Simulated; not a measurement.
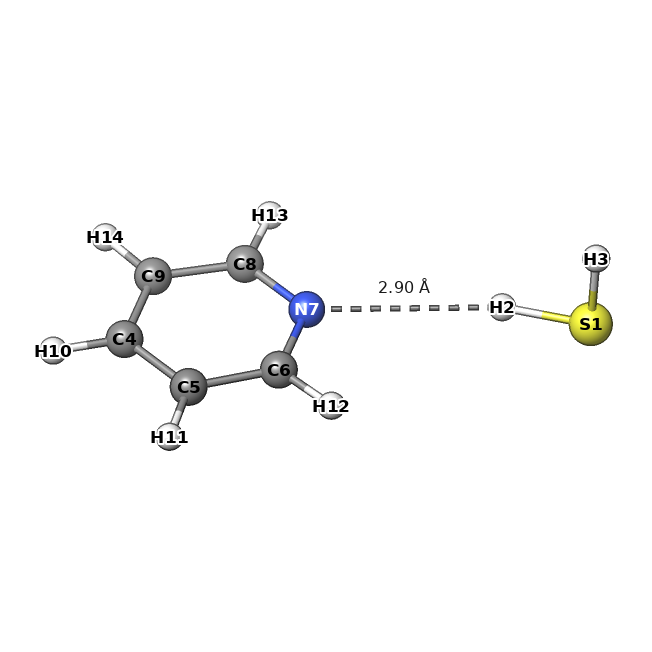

Two molecules or ions; the broken line marks their closest contact (measured against van der Waals radii). Geometry: a pair of rigid molecules at a changed separation. Program: an electronic-structure code.

**Which two species are they?**

H2S and C5H5N (`S.c1ccncc1`).

Give the counterpoise-corrected interaction energy (kcal/mol, monomers kept as in the pair) with ωB97M-V/def2-TZVPPD; r2SCAN-D4/def2-TZVPPD; PBE-D4/def2-TZVPPD; PBE0-D4/def2-TZVPPD.

```tsv
level	interaction energy (kcal/mol)
ωB97M-V/def2-TZVPPD	−2.5
r2SCAN-D4/def2-TZVPPD	−2.6
PBE-D4/def2-TZVPPD	−2.9
PBE0-D4/def2-TZVPPD	−2.8
```

Timing: 12 timed runs behind this took 6 to 17 s of wall time each (median 10 s), on one NVIDIA H100 GPU, with 2 threads (processor not recorded). Some shared GPUs; development build.
